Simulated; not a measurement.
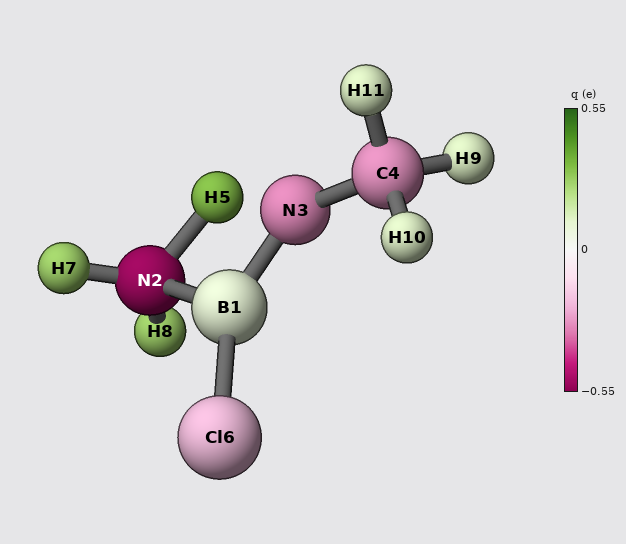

Atoms are coloured by their Mulliken charges. Computed geometry: PBE0-D4/def2-TZVP saddle-point search. Level of theory: RKS PBE0-D4/def2-TZVP.

Which atom carries the highest charge (most positive or least negative)?

H5 (0.31 e).

And the lowest?

N2 (−0.51 e).

Give the Mulliken charges atom by atom.

```
atom  value (e)
  B1       0.09
  N2      −0.51
  N3      −0.29
  C4      −0.28
  H5       0.31
 Cl6      −0.20
  H7       0.26
  H8       0.26
  H9       0.12
 H10       0.12
 H11       0.12
```

Mulliken values depend strongly on the basis set and can even reverse the polarity of a bond.

Timing: the PBE0-D4/def2-TZVP vibrational analysis behind this (11 atoms in its input) needed 4.8 min (wall time) on 4 threads of Intel Xeon at 2.5 GHz. The host was shared with other jobs. The program was a development build.
